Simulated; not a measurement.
# Band gap in an electric field: 1T-CdI₂ bilayer, AA

Runs of 1T-CdI₂ bilayer, AA, by PBE; each point is a run of its own. Spin–orbit coupling is left out.

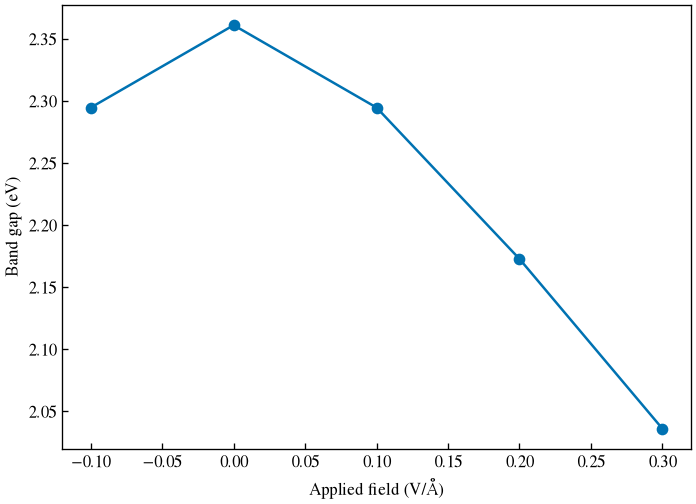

Without a field the gap is 2.36 eV; at 0.3 V/Å it is 2.04 eV.

| Applied field (V/Å) | Band gap (eV) |
| --- | --- |
| −0.1 | 2.29 |
| 0 | 2.36 |
| 0.1 | 2.29 |
| 0.2 | 2.17 |
| 0.3 | 2.04 |

Values given without a source come from calculations.

Wall times in the study that this comes from, which may hold more runs than are used here (PBE-D3(BJ), CdI2, 6 atoms, k-mesh 12×12×1, cutoff 420 eV), all on 4 threads of Intel Xeon at 2.50GHz (Skylake/Cascade Lake), shared host:

| run | runs | wall time |
| --- | --- | --- |
| SCF, bands and DOS | 1 | 63 s |
| SCF and bands | 4 | 61 to 63 s each |
